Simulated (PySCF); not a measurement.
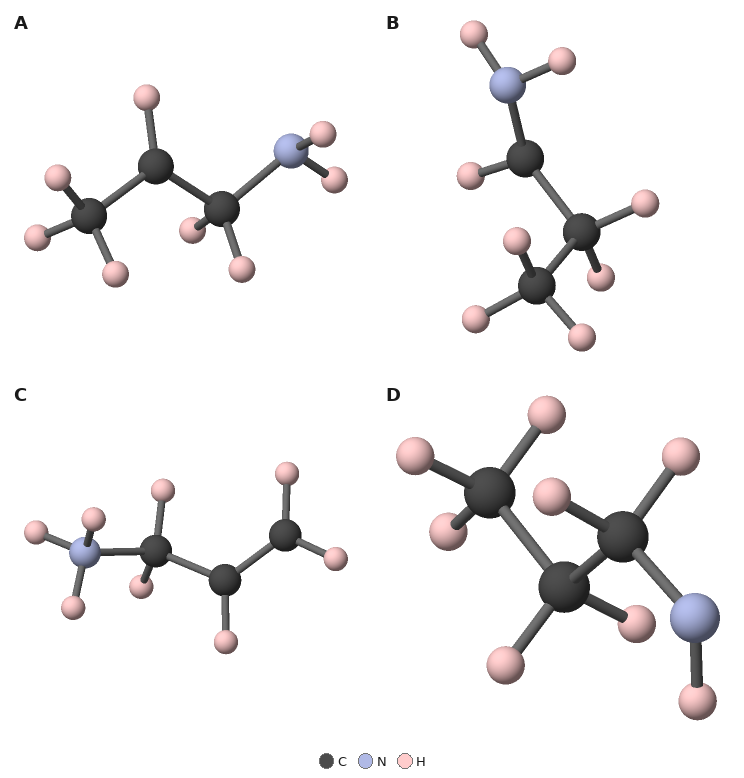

Figure drawn from computed geometries.

**Which panel belongs to which SMILES?**
(1) CCC[NH]
(2) C[CH]CN
(3) C=CC[NH3+]
(4) CC[CH]N

A is (2), B is (4), C is (3), D is (1).

Timing: 4 timed runs behind this (inputs of 12 atoms) needed 12 to 72 s of wall time each, on one thread (processor not recorded).
